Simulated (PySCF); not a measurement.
C5H12Si

```yaml
atoms:
  - { symbol: C, position_ang: [-2.6006, -0.5480, -0.1706] }
  - { symbol: C, position_ang: [-1.1830, -0.5404, -0.6547] }
  - { symbol: C, position_ang: [-0.2334, 0.3015, -0.2136] }
  - { symbol: C, position_ang: [-0.5369, 1.3427, 0.8316] }
  - { symbol: C, position_ang: [1.1791, 0.2348, -0.7210] }
  - { symbol: Si, position_ang: [2.3292, -0.6679, 0.4847] }
  - { symbol: H, position_ang: [-3.0795, 0.4399, -0.2808] }
  - { symbol: H, position_ang: [-2.6689, -0.8095, 0.9004] }
  - { symbol: H, position_ang: [-3.2131, -1.2739, -0.7230] }
  - { symbol: H, position_ang: [-0.9065, -1.2736, -1.4210] }
  - { symbol: H, position_ang: [-1.1774, 2.1405, 0.4178] }
  - { symbol: H, position_ang: [0.3765, 1.8202, 1.2144] }
  - { symbol: H, position_ang: [-1.0779, 0.9172, 1.6916] }
  - { symbol: H, position_ang: [1.5864, 1.2470, -0.8908] }
  - { symbol: H, position_ang: [1.2306, -0.2988, -1.6842] }
  - { symbol: H, position_ang: [3.7374, -0.6604, -0.0238] }
  - { symbol: H, position_ang: [2.3132, -0.0092, 1.8279] }
  - { symbol: H, position_ang: [1.8817, -2.0847, 0.6457] }
```

Geometry: PBE0-D3(BJ)/def2-SVP.

Theory: PBE0/pcSseg-1, SCF density, gas phase, non-relativistic (PySCF 2.14.0).

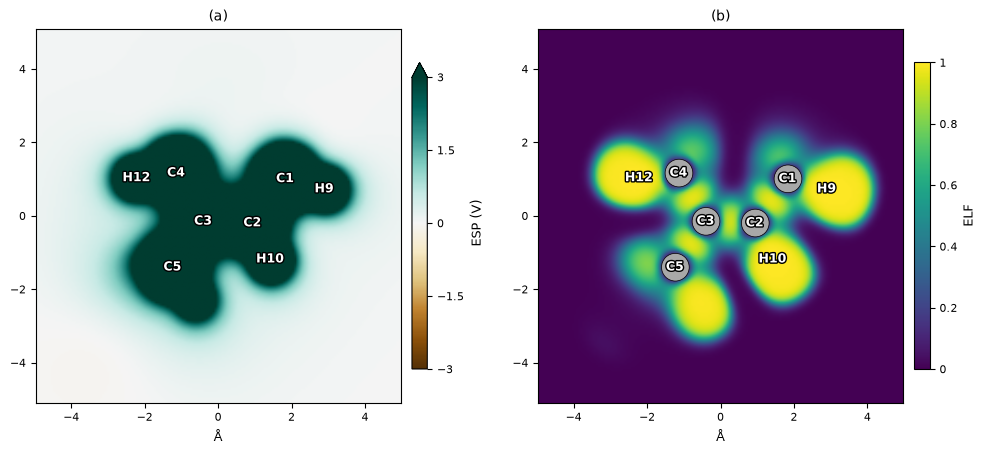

Figure 1. (a) molecular electrostatic potential; (b) ELF on the plane of atoms C4, C3 and C5. Grey discs cover the atomic cores in the ELF map.

Describe what can be read from this map.

Answer.
- The plane passes through C and H nuclei.
- C–C (1.34 Å): the ELF peaks at about 0.90 between the atoms; a multiple bond.
- C–H (1.10 Å): the ELF climbs to about 1 towards the hydrogen, as it does in any bond to H: an ordinary covalent bond to hydrogen.
- C–C (1.50 Å): the ELF peaks at about 0.95 between the atoms; localised, covalent bonding.
- The potential has no marked negative region in this plane.

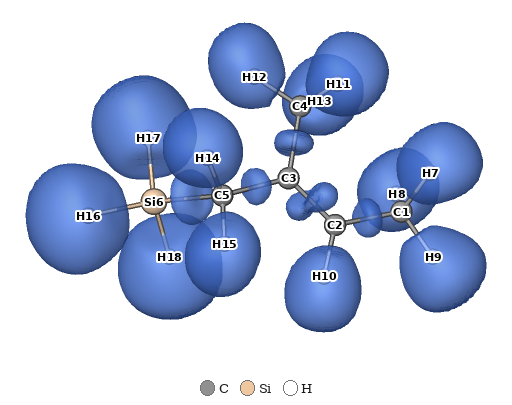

Figure 2. Isosurface of the electron localisation function at 0.85 (blue), seen across its widest extent. Core shells and regions of very low density are left out.

Where are the electrons localised?

Answer. At this value the surface marks out four regions between bonded C–C atoms (shared pairs), one region between bonded C–Si atoms (shared pairs) and twelve regions around hydrogen nuclei.


 C–Si (1.90 Å): the ELF peaks at about 0.95 between the atoms: a shared electron pair.

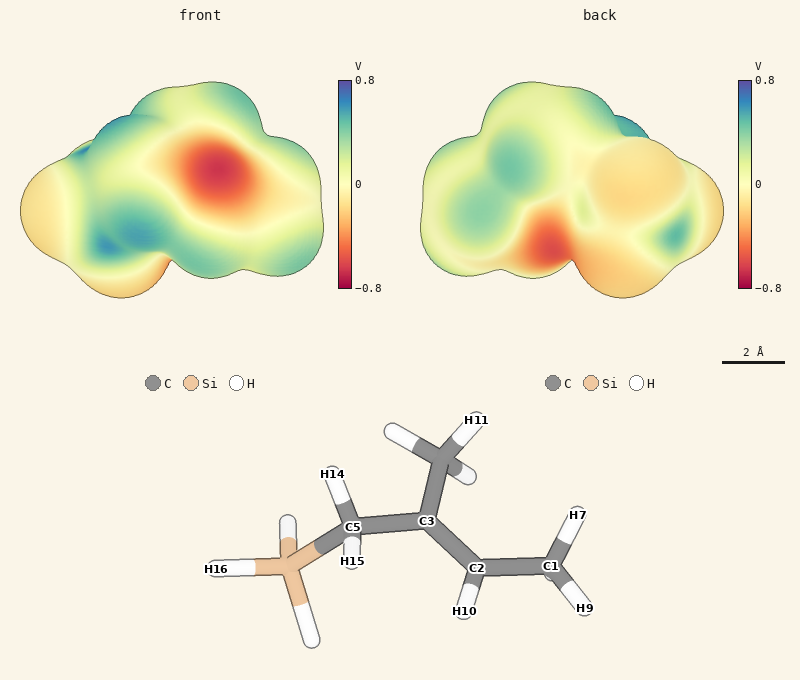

Figure 3. The molecular electrostatic potential painted on the density surface at 0.001 e/bohr³, seen from the front and from behind; the colour scale runs from red (negative) to blue (positive). The bare structure is drawn below in the same view.

Describe the electrostatic potential map.

Answer. The most negative region (about −0.6 V) lies over the π face of C2 and C3, the most positive (about +0.6 V) over Si6, H14 and H15.

What dipole moment does the calculation give?

Answer. Its dipole moment is 0.74 D.

Run time: the PBE0/pcSseg-1 NMR shielding run behind this (18 atoms in its input) took 61 s on one thread of Intel Xeon at 2.5 GHz, with a peak memory of 0.82 GiB. The host was shared, so the time is rough.
